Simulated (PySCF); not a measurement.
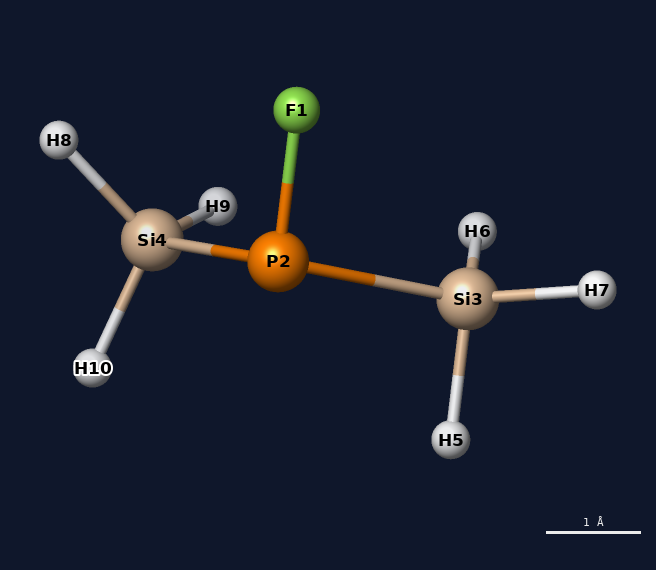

Atoms carry their numbers in the input. Geometry: a distorted geometry made from a computed GFN2-xTB structure, not a minimum.

> Describe the coordination of atom 4.

Si4 has 4 neighbours (P2 at 2.23, H8 at 1.53, H9 at 1.46, H10 at 1.54 Å); the arrangement is tetrahedral.

> What is the geometry at P2?

P2 has 3 neighbours (F1 at 1.68, Si3 at 2.31, Si4 at 2.23 Å); the arrangement is trigonal pyramidal.

Timing: the PBE0/pcSseg-1 NMR shielding run behind this (10 atoms in its input) took 23 s of wall time on one thread (processor not recorded).
